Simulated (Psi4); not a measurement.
**r2SCAN/def2-SVPD run of SiH4S2 (SMILES S[SiH2]S)**

What is the vertical electron affinity of SiH4S2 at r2SCAN/def2-SVPD? The job is set up through a Python script.

The results are computed with Psi4 1.11.

2 further runs of the same task are left out: 2 set aside as unsound or not needed.

### Step 1. The structure to begin with

SiH4S2 has 7 atoms, charge 0, and is taken as a singlet. SMILES: `S[SiH2]S`. The shape is that of a PBE0-D4/def2-TZVP optimisation. This is one conformer, not always the lowest.

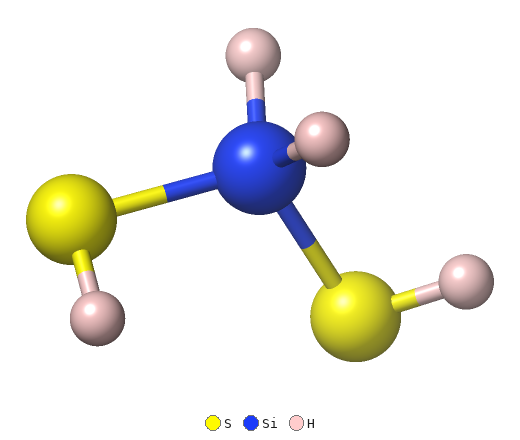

Viewed from a chosen angle; sulfur yellow, silicon blue, hydrogen pink.

### Step 2. A single-point energy at r2SCAN/def2-SVPD

Contents of run.py:

```python
import psi4

psi4.set_memory(1600000000)
psi4.set_num_threads(1)
psi4.set_output_file('output.dat', False)

mol = psi4.geometry("""
S     -1.440900    -0.940100    -0.544900
Si     0.000300     0.422900     0.249000
S      1.560800    -0.688700     1.171400
H     -1.898600    -0.065600    -1.458200
H      0.481300     1.287400    -0.857000
H     -0.535500     1.264600     1.345400
H      1.893800    -1.348500     0.048400
symmetry c1
no_reorient
no_com
""")

options = {'basis': 'def2-SVPD', 'puream': True, 'e_convergence': 1e-09, 'd_convergence': 1e-08, 'scf_type': 'pk', 'dft_radial_points': 99, 'dft_spherical_points': 590}
psi4.set_options(options)

e, wfn = psi4.energy('r2scan', return_wfn=True)
print('E =', round(e, 9))
```

Command:

```sh
$ python run.py
```

output.dat:

```text
[...]
  Running in c1 symmetry.
[...]
  Nuclear repulsion =  195.375236159389686
[...]
  Multiplicity = 1
[...]
  Nalpha       = 25
  Nbeta        = 25
[...]
    Number of basis functions: 110
[...]
   @RKS iter   1: -1087.83359007423860   -6.94309e-02   3.53753e-03 DIIS/ADIIS
[...]
   @RKS iter  12: -1087.92477951994647   -9.09495e-13   1.63117e-09 DIIS
[...]
    Orbital Energies [Eh]
    ---------------------
    Doubly Occupied:
       1A    -88.540409     2A    -88.538718     3A    -65.871116
       4A     -7.871605     5A     -7.869807     6A     -5.822006
       7A     -5.820338     8A     -5.818885     9A     -5.817076
      10A     -5.813546    11A     -5.811679    12A     -5.256187
      13A     -3.602768    14A     -3.601000    15A     -3.599152
      16A     -0.724225    17A     -0.698062    18A     -0.501457
      19A     -0.407310    20A     -0.401565    21A     -0.344239
      22A     -0.321384    23A     -0.318849    24A     -0.256435
      25A     -0.244850
[...]
  @RKS Final Energy: -1087.92477951994647
   => Energetics <=
    Nuclear Repulsion Energy =            195.3752361593896865
    One-Electron Energy =               -1892.0566571593494700
    Two-Electron Energy =                 682.4401633562920324
    DFT Exchange-Correlation Energy =     -73.6835218762786894
    Empirical Dispersion Energy =           0.0000000000000000
    VV10 Nonlocal Energy =                  0.0000000000000000
    Total Energy =                      -1087.9247795199464690
[...]
 Multipole Moments:
 ------------------------------------------------------------------------------------
     Multipole            Electronic (a.u.)      Nuclear  (a.u.)        Total (a.u.)
 ------------------------------------------------------------------------------------
 L = 1.  Multiply by 2.5417464519 to convert [e a0] to [Debye]
 Dipole X            :         -3.5408130            3.5216936           -0.0191194
 Dipole Y            :         36.2409672          -35.9091428            0.3318245
 Dipole Z            :        -24.2658041           23.7890063           -0.4767978
 Magnitude           :                                                    0.5812136
[...]
```

The script printed:

```text
E = -1087.92477952
```

It took 58 s on 1 thread of Intel Xeon Platinum 8488C (Sapphire Rapids), shared host; peak memory 0.54 GiB.

### Step 3. The doublet anion

Contents of run.py:

```python
import psi4

psi4.set_memory(1600000000)
psi4.set_num_threads(1)
psi4.set_output_file('output.dat', False)

geom = psi4.geometry("""
-1 2
S     -1.440900    -0.940100    -0.544900
Si     0.000300     0.422900     0.249000
S      1.560800    -0.688700     1.171400
H     -1.898600    -0.065600    -1.458200
H      0.481300     1.287400    -0.857000
H     -0.535500     1.264600     1.345400
H      1.893800    -1.348500     0.048400
units angstrom
symmetry c1
""")

psi4.set_options({
    'reference': 'uks',
    'puream': True,
    'e_convergence': 1e-09,
    'd_convergence': 1e-08,
    'scf_type': 'pk',
    'dft_radial_points': 99,
    'dft_spherical_points': 590,
    'maxiter': 200,
})

E, wfn = psi4.energy('r2scan/def2-SVPD', return_wfn=True)
psi4.oeprop(wfn, 'QUADRUPOLE', 'LOWDIN_CHARGES', 'WIBERG_LOWDIN_INDICES')
print(f'r2scan/def2-SVPD energy: {E:.10f} Eh')
```

Command:

```sh
$ python run.py
```

output.dat:

```text
[...]
  Running in c1 symmetry.
[...]
  Nuclear repulsion =  195.375236159389686
[...]
  Multiplicity = 2
[...]
  Nalpha       = 26
  Nbeta        = 25
[...]
    Number of basis functions: 110
[...]
   @UKS iter   1: -1087.65301570299994    1.11144e-01   4.86999e-03 ADIIS/DIIS
[...]
   @UKS iter  23: -1087.88481414986927   -7.50333e-12   4.70036e-09 DIIS
[...]
   @S^2 Observed:                7.523815646E-01
[...]
    Orbital Energies [Eh]
    ---------------------
    Alpha Occupied:
       1A    -88.369377     2A    -88.365822     3A    -65.704427
       4A     -7.701479     5A     -7.697071     6A     -5.651598
       7A     -5.648745     8A     -5.647241     9A     -5.644412
      10A     -5.643924    11A     -5.639568    12A     -5.089326
      13A     -3.435680    14A     -3.434129    15A     -3.432760
      16A     -0.555980    17A     -0.529227    18A     -0.338398
      19A     -0.239659    20A     -0.236837    21A     -0.184053
      22A     -0.158328    23A     -0.155734    24A     -0.093144
      25A     -0.081236    26A      0.100503
    Alpha Virtual:
[...]
  @UKS Final Energy: -1087.88481414986927
   => Energetics <=
    Nuclear Repulsion Energy =            195.3752361593896865
    One-Electron Energy =               -1900.4205178064253232
    Two-Electron Energy =                 690.9912252713611451
    DFT Exchange-Correlation Energy =     -73.8307577741947370
    Empirical Dispersion Energy =           0.0000000000000000
    VV10 Nonlocal Energy =                  0.0000000000000000
    Total Energy =                      -1087.8848141498692712
[...]
 Multipole Moments:
 ------------------------------------------------------------------------------------
     Multipole            Electronic (a.u.)      Nuclear  (a.u.)        Total (a.u.)
 ------------------------------------------------------------------------------------
 L = 1.  Multiply by 2.5417464519 to convert [e a0] to [Debye]
 Dipole X            :         -0.0482132           -0.2028978           -0.2511110
 Dipole Y            :         -2.3272801            2.5913415            0.2640615
 Dipole Z            :          2.7280366           -1.8808440            0.8471926
 Magnitude           :                                                    0.9222367
 L = 2.  Multiply by 1.3450342976 to convert [e a0^2] to [Debye ang]
 Quadrupole XX       :       -334.4300366          285.1030073          -49.3270293
 Quadrupole XY       :         -8.9901522            9.6238430            0.6336908
[...]
```

Standard output:

```text
r2scan/def2-SVPD energy: -1087.8848141499 Eh
```

It took 2.6 min on 1 thread of Intel Xeon Platinum 8488C (Sapphire Rapids), shared host; peak memory 0.54 GiB.

### Step 4. Outcome

At r2SCAN/def2-SVPD:

| quantity | value |
| --- | --- |
| singlet SiH4S2: total energy | -1087.92478 Eh |
| singlet SiH4S2: dipole moment | 1.48 D |
| singlet SiH4S2: HOMO energy | -6.66 eV |
| singlet SiH4S2: LUMO energy | -0.64 eV |
| singlet SiH4S2: HOMO–LUMO gap | 6.02 eV |
| doublet anion: total energy | -1087.88481 Eh |
| doublet anion: HOMO energy (highest over α and β) | 2.73 eV |
| doublet anion: LUMO energy (lowest over α and β) | 3.06 eV |
| doublet anion: ⟨S²⟩ | 0.752 |
| vertical electron affinity (to the doublet anion) | -1.088 eV |

The anion lies 1.09 eV (25 kcal/mol) above the neutral: the electron isn't bound at this level, and such a value depends on the basis. The HOMO (doublet anion) lies at positive energy, 2.73 eV, as semi-local functionals often give for anions; only total energies tell whether the electron is bound.
